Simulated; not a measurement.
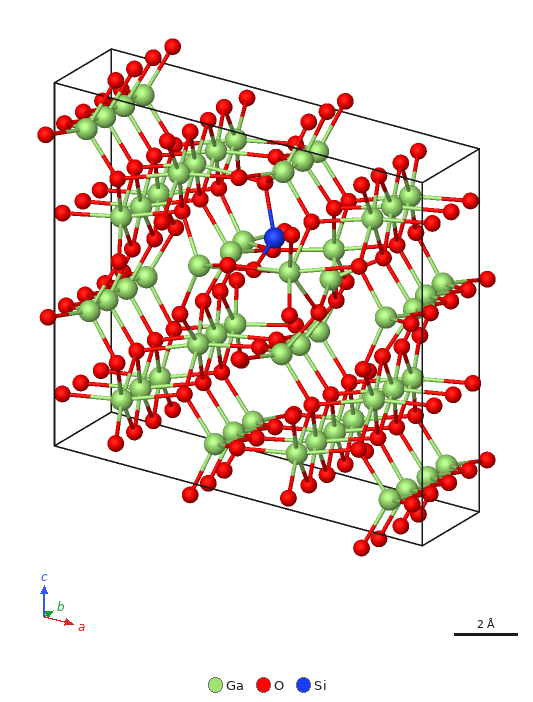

The structure as given in the input (ball-and-stick view of the cell of the calculation, seen slightly off an axis; bonded neighbours outside the cell are drawn too). An atom can appear more than once, as a periodic image.

**Single-point calculation, with input and output: Ga$_{48}$O$_{72}$Si (part 1 of 2)**

The run: single-point calculation of Ga$_{48}$O$_{72}$Si (defect cell, 121 atoms in the cell). Method and program: DFT, HSE06, PAW, plane waves (unnamed code).

The input:
```yaml
crystal:
  lattice:
    - [12.277475, 0.000000, 0.000875]
    - [0.000000, 9.141769, 0.000000]
    - [-2.757181, 0.000000, 11.289146]
  atoms:
    - { symbol: Ga, position: [0.410520, 0.167261, 0.102182] }
    - { symbol: Ga, position: [0.377003, 0.106796, 0.589878] }
    - { symbol: Ga, position: [0.410424, 0.499150, 0.103115] }
    - { symbol: Ga, position: [0.405086, 0.481615, 0.600136] }
    - { symbol: Ga, position: [0.410740, 0.833039, 0.101585] }
    - { symbol: Ga, position: [0.390371, 0.796563, 0.595328] }
    - { symbol: Ga, position: [0.157442, 0.166419, 0.155033] }
    - { symbol: Ga, position: [0.155685, 0.165453, 0.658642] }
    - { symbol: Ga, position: [0.157141, 0.498443, 0.155398] }
    - { symbol: Ga, position: [0.157677, 0.504250, 0.655506] }
    - { symbol: Ga, position: [0.158310, 0.832568, 0.153564] }
    - { symbol: Ga, position: [0.154472, 0.833548, 0.658881] }
    - { symbol: Ga, position: [0.095168, 0.000713, 0.397689] }
    - { symbol: Ga, position: [0.087145, 0.000352, 0.896763] }
    - { symbol: Ga, position: [0.091983, 0.333112, 0.395869] }
    - { symbol: Ga, position: [0.085432, 0.334021, 0.898036] }
    - { symbol: Ga, position: [0.093032, 0.667327, 0.396503] }
    - { symbol: Ga, position: [0.085871, 0.667950, 0.897641] }
    - { symbol: Ga, position: [0.910968, 0.999550, 0.102930] }
    - { symbol: Ga, position: [0.900743, 0.000419, 0.601337] }
    - { symbol: Ga, position: [0.906474, 0.333065, 0.098510] }
    - { symbol: Ga, position: [0.925484, 0.334764, 0.599939] }
    - { symbol: Ga, position: [0.911238, 0.667685, 0.102307] }
    - { symbol: Ga, position: [0.906378, 0.670855, 0.600785] }
    - { symbol: Ga, position: [0.659078, 0.997927, 0.160077] }
    - { symbol: Ga, position: [0.637286, 0.010503, 0.652835] }
    - { symbol: Ga, position: [0.660175, 0.333277, 0.162327] }
    - { symbol: Ga, position: [0.697533, 0.344091, 0.619055] }
    - { symbol: Ga, position: [0.659218, 0.668517, 0.158103] }
    - { symbol: Ga, position: [0.655214, 0.675191, 0.657541] }
    - { symbol: Ga, position: [0.337873, 0.994232, 0.335546] }
    - { symbol: Ga, position: [0.339025, 0.998437, 0.843667] }
    - { symbol: Ga, position: [0.339537, 0.328753, 0.342895] }
    - { symbol: Ga, position: [0.331073, 0.334524, 0.836791] }
    - { symbol: Ga, position: [0.337948, 0.661247, 0.338852] }
    - { symbol: Ga, position: [0.336238, 0.666226, 0.843323] }
    - { symbol: Ga, position: [0.591249, 0.166233, 0.399964] }
    - { symbol: Ga, position: [0.598275, 0.154043, 0.904753] }
    - { symbol: Ga, position: [0.588088, 0.506885, 0.392842] }
    - { symbol: Ga, position: [0.595676, 0.512163, 0.901848] }
    - { symbol: Ga, position: [0.589255, 0.835803, 0.399274] }
    - { symbol: Ga, position: [0.587363, 0.832825, 0.894298] }
    - { symbol: Ga, position: [0.842945, 0.166436, 0.343417] }
    - { symbol: Ga, position: [0.839259, 0.162987, 0.841358] }
    - { symbol: Ga, position: [0.843692, 0.501964, 0.342414] }
    - { symbol: Ga, position: [0.839494, 0.506476, 0.843389] }
    - { symbol: Ga, position: [0.844997, 0.834437, 0.341031] }
    - { symbol: Ga, position: [0.837504, 0.837637, 0.840305] }
    - { symbol: O, position: [0.316770, 0.156472, 0.435437] }
    - { symbol: O, position: [0.342133, 0.171943, 0.943118] }
    - { symbol: O, position: [0.327436, 0.495073, 0.442376] }
    - { symbol: O, position: [0.341360, 0.494950, 0.944622] }
    - { symbol: O, position: [0.322620, 0.825720, 0.437434] }
    - { symbol: O, position: [0.332307, 0.833471, 0.946341] }
    - { symbol: O, position: [0.327291, 0.167225, 0.216841] }
    - { symbol: O, position: [0.321832, 0.164643, 0.719284] }
    - { symbol: O, position: [0.327272, 0.497064, 0.217655] }
    - { symbol: O, position: [0.319075, 0.500927, 0.720360] }
    - { symbol: O, position: [0.325991, 0.832258, 0.215376] }
    - { symbol: O, position: [0.319033, 0.825290, 0.720364] }
    - { symbol: O, position: [0.006052, 0.165648, 0.371839] }
    - { symbol: O, position: [0.001273, 0.166833, 0.872598] }
    - { symbol: O, position: [0.006013, 0.500600, 0.370781] }
    - { symbol: O, position: [0.000845, 0.501024, 0.873075] }
    - { symbol: O, position: [0.008083, 0.834821, 0.371764] }
    - { symbol: O, position: [0.001562, 0.834789, 0.872436] }
    - { symbol: O, position: [0.166338, 0.001252, 0.052119] }
    - { symbol: O, position: [0.175007, 0.000894, 0.555489] }
    - { symbol: O, position: [0.165833, 0.333086, 0.052790] }
    - { symbol: O, position: [0.160291, 0.333197, 0.555347] }
    - { symbol: O, position: [0.165802, 0.664847, 0.052833] }
    - { symbol: O, position: [0.168569, 0.669927, 0.553878] }
    - { symbol: O, position: [0.838831, 0.998353, 0.441757] }
    - { symbol: O, position: [0.834635, 0.999686, 0.948223] }
    - { symbol: O, position: [0.839573, 0.335523, 0.446187] }
    - { symbol: O, position: [0.830139, 0.334085, 0.941131] }
    - { symbol: O, position: [0.840397, 0.669869, 0.441868] }
    - { symbol: O, position: [0.837410, 0.672307, 0.946909] }
    - { symbol: O, position: [0.170446, 0.997745, 0.274836] }
    - { symbol: O, position: [0.171541, 0.000230, 0.782233] }
    - { symbol: O, position: [0.172025, 0.332144, 0.277738] }
    - { symbol: O, position: [0.167329, 0.331440, 0.781294] }
    - { symbol: O, position: [0.171225, 0.662625, 0.276359] }
    - { symbol: O, position: [0.168533, 0.666137, 0.782837] }
    - { symbol: O, position: [0.826783, 0.999362, 0.217780] }
    - { symbol: O, position: [0.827711, 0.000409, 0.721809] }
    - { symbol: O, position: [0.827666, 0.333485, 0.218838] }
    - { symbol: O, position: [0.841886, 0.338468, 0.717396] }
    - { symbol: O, position: [0.826902, 0.667780, 0.217057] }
    - { symbol: O, position: [0.827287, 0.672309, 0.718035] }
    - { symbol: O, position: [0.496265, 0.000285, 0.130449] }
    - { symbol: O, position: [0.478184, 0.952568, 0.633652] }
    - { symbol: O, position: [0.497760, 0.333206, 0.127017] }
    - { symbol: O, position: [0.496381, 0.665879, 0.126743] }
    - { symbol: O, position: [0.492947, 0.651904, 0.614906] }
    - { symbol: O, position: [0.500875, 0.002429, 0.376324] }
    - { symbol: O, position: [0.500579, 0.999664, 0.876185] }
    - { symbol: O, position: [0.505070, 0.335441, 0.379884] }
    - { symbol: O, position: [0.520987, 0.330081, 0.838396] }
    - { symbol: O, position: [0.499904, 0.670557, 0.367225] }
    - { symbol: O, position: [0.498710, 0.667431, 0.870405] }
    - { symbol: O, position: [0.665245, 0.167356, 0.059455] }
    - { symbol: O, position: [0.694126, 0.154642, 0.543940] }
    - { symbol: O, position: [0.663664, 0.498195, 0.056797] }
    - { symbol: O, position: [0.684335, 0.527725, 0.539606] }
    - { symbol: O, position: [0.661528, 0.833324, 0.053323] }
    - { symbol: O, position: [0.663058, 0.842722, 0.555781] }
    - { symbol: O, position: [0.673376, 0.167562, 0.282259] }
    - { symbol: O, position: [0.676393, 0.146054, 0.789368] }
    - { symbol: O, position: [0.673880, 0.500632, 0.280096] }
    - { symbol: O, position: [0.677760, 0.532469, 0.791320] }
    - { symbol: O, position: [0.672459, 0.833566, 0.282255] }
    - { symbol: O, position: [0.669986, 0.837575, 0.780075] }
    - { symbol: O, position: [0.995205, 0.168258, 0.126056] }
    - { symbol: O, position: [0.997075, 0.160039, 0.625455] }
    - { symbol: O, position: [0.994673, 0.498300, 0.125368] }
    - { symbol: O, position: [0.998734, 0.508433, 0.626219] }
    - { symbol: O, position: [0.997896, 0.833557, 0.129043] }
    - { symbol: O, position: [0.994531, 0.837280, 0.625016] }
    - { symbol: O, position: [0.511926, 0.192334, 0.607820] }
    - { symbol: Si, position: [0.546399, 0.334502, 0.691484] }
  symmetry: { detect: false }
kpoints:
  mp_grid: { grid: [1, 1, 1], shift: [0.25, 0.25, 0.25] }
hamiltonian:
  xc: hse06
scf:
  occupations: { method: fermi_dirac, width: 0.01 }
output:
  forces: true
  eigenvalues: true
  populations: true
  eigenstates: { kpoints: [[0.25, 0.25, 0.25]], e_range: [-6.0, 6.0], localisation: true }
  write_density: true
  write_potential: true
  elf: true
  volumetric_format: npy
```

Launched with:
```bash
dft run in.yaml --threads 4 --pin off --max-ram 58900MiB --runs-dir r --events-out ev --progress --plain --backend cuda --devices 0, --max-vram 37GiB
```

The program's output:
```
Pseudopotentials: kind: paw
Functional definition: HSE06
  parameter a = 0.25
  parameter omega = 0.11/bohr
  exchange = pbe_x - a*pbe_x_sr(omega) + a*exact_x_sr(omega)
  correlation = pbe_c
Crystal: 121 atoms, lattice volume = 1267.091 Å³
Basis set: ecut = 420 eV, 24771 PW (Γ), exchange–correlation on 180×128×160 points (8 copies of the dense FFT grid, shifted against one another)
Bands: 651, of which v1, the nominal top of the filled ones, is band 530 counted from 1 (529 counted from 0)
Symmetry: 1 space group operations
k-points: 1
Non-local potential: Ga, projectors of the file, l = 0: 2, l = 1: 2, l = 2: 3, l = 3: 1
Non-local potential: O, projectors of the file, l = 0: 2, l = 1: 2, l = 2: 1
Non-local potential: Si, projectors of the file, l = 0: 2, l = 1: 2, l = 2: 2
PAW form: soft (Blöchl's): semilocal exchange-correlation on the pseudo side does not see the compensation charge
PAW frozen core: Ga, regenerated for the run's functional, and the local potential with it (the file was generated under x = pbe(κ = 0.804, μ = 0.2195149727645171), c = pbe(β = 0.06672455060314922))
PAW frozen core: O, regenerated for the run's functional, and the local potential with it (the file was generated under x = pbe(κ = 0.804, μ = 0.2195149727645171), c = pbe(β = 0.06672455060314922))
PAW frozen core: Si, regenerated for the run's functional, and the local potential with it (the file was generated under x = pbe(κ = 0.804, μ = 0.2195149727645171), c = pbe(β = 0.06672455060314922))
PAW one-centre angular grid: Ga, 590 points (default); XC on 64 Gauss nodes
PAW one-centre angular grid: O, 110 points (default); XC on 96 Gauss nodes
PAW one-centre angular grid: Si, 110 points (default); XC on 64 Gauss nodes
Initial density: superposition of atomic densities (neutral atoms: chi_scale 0, normalization atom), corrected by the library's trained network
Initial wavefunctions: pseudopotential atomic-orbital guess
Functional: x = pbe(κ = 0.804, μ = 0.2195149727645171), c = pbe(β = 0.06672455060314922), warm-up for x = pbe(κ = 0.804, μ = 0.2195149727645171) + 0.25 (exact − pbe) at short range (hse, ω = 0.20786987370883472 Å⁻¹), c = pbe(β = 0.06672455060314922); HSE06 as pw.x's `hse` composes it (authors' and Libxc's form: `xc: wpbeh`)
SCF iter   1: F=—  HF=-223110.292189 eV  |F-HF|=—  |Δ(HF+E_count)|=         —  Δρ=3.49e-3  dr2=4.80e-1  ethr=1.77e-3  ⟨swp⟩=20.0  Hψ=2904  notcnv=2
preconditioner: auto → none  [insulator: Δε(μ)=1.698 eV  Ē_g=17.656 eV  σ=0.010 eV  W_gap=1.00  n_scr=390 (ndim 8)  ℏωp=34.0 eV  f_vac=0.013  D(μ)=0.00/eV (n_scr^D=0)]
SCF iter   2: F=—  HF=-223110.264814 eV  |F-HF|=—  |Δ(HF+E_count)|=   2.74e-2  Δρ=3.99e-3  dr2=3.40e-1  ethr=4.53e-5  ⟨swp⟩=8.0  Hψ=1997  notcnv=0  defer=29
iter 3 solved again at ethr=8.89e-7 eV; its pass at ethr=3.21e-5 eV (dr2=9.42e-3 eV) is discarded
SCF iter   3: F=—  HF=-223110.188944 eV  |F-HF|=—  |Δ(HF+E_count)|=   7.59e-2  Δρ=1.19e-3  dr2=9.63e-3  ethr=8.89e-7  ⟨swp⟩=10.0  Hψ=3478  notcnv=0  defer=18
SCF iter   4: F=—  HF=-223110.190823 eV  |F-HF|=—  |Δ(HF+E_count)|=   1.88e-3  Δρ=5.92e-4  dr2=3.22e-3  ethr=8.89e-7  ⟨swp⟩=9.0  Hψ=1813  notcnv=0  defer=11
SCF iter   5: F=—  HF=-223110.190883 eV  |F-HF|=—  |Δ(HF+E_count)|=   6.02e-5  Δρ=1.94e-4  dr2=3.76e-4  ethr=3.03e-7  ⟨swp⟩=8.0  Hψ=1656  notcnv=0  defer=9
SCF iter   6: F=-223110.190888 eV  HF=-223110.190895 eV  |F-HF|=6.29e-6  |Δ(HF+E_count)|=   1.13e-5  Δρ=7.49e-5  dr2=4.73e-5  ethr=3.55e-8  ⟨swp⟩=7.0  Hψ=1426  notcnv=0  defer=7
SCF 1 stopped early in 6 iterations: F = -223110.190888 eV  dr2 = 4.73e-5
  greatest PAW one-centre occupation: 0.998 electrons in one spin orbital (limit 2), on the Ga atom at site 30 (counted from 0), in its partial waves of l = 2
Initial density: handed on by an earlier stage of this run
Initial wavefunctions: those handed on with the density
Functional: x = pbe(κ = 0.804, μ = 0.2195149727645171) + 0.25 (exact − pbe) at short range (hse, ω = 0.20786987370883472 Å⁻¹), c = pbe(β = 0.06672455060314922); HSE06 as pw.x's `hse` composes it (authors' and Libxc's form: `xc: wpbeh`)
Exchange kernel: α = 0.2500, screened, ω = 0.2079 Å⁻¹, Wigner–Seitz truncation, v(0) = 933.6436 eV·Å³, q-mesh 1×1×1, nearest image of the exchange supercell L = 9.14 Å, pair-density grid 60×45×54, without the augmentation charges, whose exchange is taken in its separable form (sized by the pseudopotential files, 80×64×80 at the most), smooth part of the exchange summed in real space on grids 66×42
Frozen-core exchange: fock
SCF iter   1: F=—  HF=-223127.307688 eV  |F-HF|=—  |Δ(HF+E_count)|=         —  Δρ=1.71e-2  dr2=1.62e0  ethr=4.46e-8  ⟨swp⟩=18.0  Hψ=4026  notcnv=0
preconditioner: auto → none  [insulator: Δε(μ)=2.313 eV  Ē_g=20.856 eV  σ=0.010 eV  W_gap=1.00  n_scr=390 (ndim 8)  ℏωp=34.0 eV  f_vac=0.013  D(μ)=0.00/eV (n_scr^D=0)]
SCF iter   2: F=—  HF=-223126.608033 eV  |F-HF|=—  |Δ(HF+E_count)|=   7.00e-1  Δρ=5.65e-3  dr2=2.00e-1  ethr=4.46e-8  ⟨swp⟩=5.0  Hψ=3137  notcnv=0
SCF iter   3: F=—  HF=-223127.144821 eV  |F-HF|=—  |Δ(HF+E_count)|=   5.37e-1  Δρ=4.32e-3  dr2=1.04e-1  ethr=4.46e-8  ⟨swp⟩=6.0  Hψ=3103  notcnv=0
SCF iter   4: F=—  HF=-223127.123485 eV  |F-HF|=—  |Δ(HF+E_count)|=   2.13e-2  Δρ=1.35e-3  dr2=8.81e-3  ethr=4.46e-8  ⟨swp⟩=5.0  Hψ=2612  notcnv=0
SCF iter   5: F=—  HF=-223127.133015 eV  |F-HF|=—  |Δ(HF+E_count)|=   9.53e-3  Δρ=8.66e-4  dr2=9.48e-3  ethr=4.46e-8  ⟨swp⟩=6.0  Hψ=2570  notcnv=0
SCF iter   6: F=—  HF=-223127.131608 eV  |F-HF|=—  |Δ(HF+E_count)|=   1.41e-3  Δρ=5.12e-4  dr2=4.41e-3  ethr=4.46e-8  ⟨swp⟩=5.0  Hψ=2479  notcnv=0
SCF iter   7: F=—  HF=-223127.130551 eV  |F-HF|=—  |Δ(HF+E_count)|=   1.06e-3  Δρ=1.49e-4  dr2=3.34e-4  ethr=4.46e-8  ⟨swp⟩=5.0  Hψ=1489  notcnv=0
SCF iter   8: F=-223127.130456 eV  HF=-223127.130464 eV  |F-HF|=7.80e-6  |Δ(HF+E_count)|=   8.72e-5  Δρ=2.68e-5  dr2=2.96e-5  ethr=2.96e-8  ⟨swp⟩=6.0  Hψ=1478  notcnv=0
SCF 2 stopped early in 8 iterations: F = -223127.130456 eV  dr2 = 2.96e-5
  Residual-converged pass: ⟨swp⟩=4.0  Hψ=1927  notcnv=0  max |occ|·‖R‖ = 4.2e-6 eV (tolerance 6.7e-6 eV)  dr2=2.89e-5  dr2_onsite=4.97e-7  max |Δocc| = 0.0e0
  greatest PAW one-centre occupation: 0.998 electrons in one spin orbital (limit 2), on the Ga atom at site 43 (counted from 0), in its partial waves of l = 2
hybrid outer 1: dexx = +5.890e-1 eV, tail = 1.45e-3 eV
SCF iter   1: F=—  HF=-223127.113610 eV  |F-HF|=—  |Δ(HF+E_count)|=         —  Δρ=5.94e-5  dr2=3.70e-5  ethr=6.84e-7  ⟨swp⟩=13.0  Hψ=1662  notcnv=0
preconditioner: auto → none  [insulator: Δε(μ)=2.366 eV  Ē_g=20.751 eV  σ=0.010 eV  W_gap=1.00  n_scr=390 (ndim 8)  ℏωp=34.0 eV  f_vac=0.018  D(μ)=0.00/eV (n_scr^D=0)]
SCF iter   2: F=—  HF=-223127.113654 eV  |F-HF|=—  |Δ(HF+E_count)|=   4.38e-5  Δρ=2.51e-5  dr2=6.28e-6  ethr=2.97e-9  ⟨swp⟩=7.0  Hψ=2134  notcnv=0  defer=2
SCF iter   3: F=—  HF=-223127.113654 eV  |F-HF|=—  |Δ(HF+E_count)|=   4.83e-7  Δρ=9.96e-6  dr2=6.08e-7  ethr=4.47e-10  ⟨swp⟩=5.0  Hψ=1346  notcnv=0
SCF iter   4: F=—  HF=-223127.113656 eV  |F-HF|=—  |Δ(HF+E_count)|=   2.40e-6  Δρ=8.64e-6  dr2=9.23e-7  ethr=3.35e-11  ⟨swp⟩=7.0  Hψ=2262  notcnv=0  defer=9
SCF iter   5: F=—  HF=-223127.113656 eV  |F-HF|=—  |Δ(HF+E_count)|=   1.89e-7  Δρ=3.30e-6  dr2=1.57e-7  ethr=3.35e-11  ⟨swp⟩=5.0  Hψ=1608  notcnv=0
SCF iter   6: F=-223127.113656 eV  HF=-223127.113656 eV  |F-HF|=1.14e-9  |Δ(HF+E_count)|=   3.98e-8  Δρ=4.19e-7  dr2=6.00e-9  ethr=1.36e-11  ⟨swp⟩=3.0  Hψ=1343  notcnv=0
SCF 3 converged in 6 iterations: F = -223127.113656 eV  dr2 = 6.00e-9
  Residual-converged pass: ⟨swp⟩=3.0  Hψ=1184  notcnv=0  max |occ|·‖R‖ = 3.3e-6 eV (tolerance 3.5e-6 eV)  dr2=5.97e-9  dr2_onsite=2.23e-10  max |Δocc| = 0.0e0
hybrid outer 2: dexx = +2.605e-5 eV, tail = 5.12e-7 eV, Δε = 2.20e-3 eV (about 4.81e-5 eV left of the loop's levels), ΔF = 8.57e-3 eV/Å (tail 1.02e-3)
SCF iter   1: F=—  HF=-223127.113649 eV  |F-HF|=—  |Δ(HF+E_count)|=         —  Δρ=1.81e-6  dr2=3.40e-8  ethr=2.41e-10  ⟨swp⟩=20.0  Hψ=1958  notcnv=6
preconditioner: auto → none  [insulator: Δε(μ)=2.365 eV  Ē_g=20.751 eV  σ=0.010 eV  W_gap=1.00  n_scr=390 (ndim 8)  ℏωp=34.0 eV  f_vac=0.018  D(μ)=0.00/eV (n_scr^D=0)]
SCF iter   2: F=-223127.113649 eV  HF=-223127.113649 eV  |F-HF|=9.90e-10  |Δ(HF+E_count)|=   6.58e-9  Δρ=4.70e-7  dr2=5.06e-9  ethr=3.00e-12 (applied; sched 2.83e-12)  ⟨swp⟩=5.0  Hψ=1623  notcnv=0
SCF 4 converged in 2 iterations: F = -223127.113649 eV  dr2 = 5.06e-9
  Residual-converged pass: ⟨swp⟩=2.0  Hψ=986  notcnv=0  max |occ|·‖R‖ = 4.4e-6 eV (tolerance 5.8e-6 eV)  dr2=5.08e-9  dr2_onsite=2.16e-10  max |Δocc| = 0.0e0
```

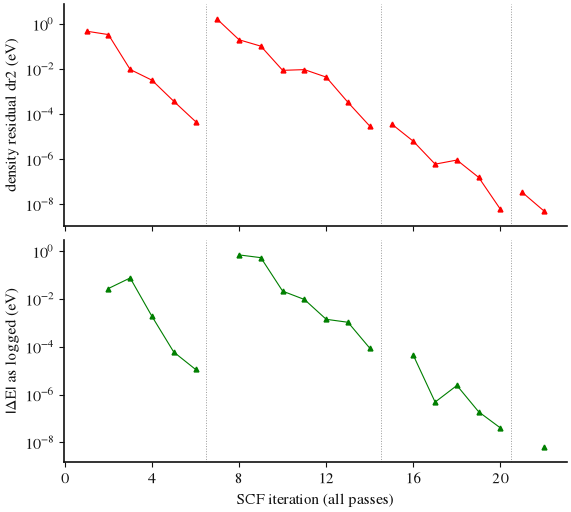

Convergence of the self-consistent field: density residual dr2 and size of the energy change against the SCF iteration. The run starts with a semilocal functional; after that each stretch between dotted lines is one SCF of the hybrid functional between two exact rebuilds of the exchange operator by the outer loop. Early passes are stopped at a loose threshold. The passes take 6, 8, 6 and 2 iterations.

Time and hardware: the HSE06 single point behind this (121 atoms in its input) took 2.4 min of wall time on one NVIDIA H100 GPU, with 4 threads of AMD EPYC 7R13. The host was shared with other jobs. The unnamed code was a development build.
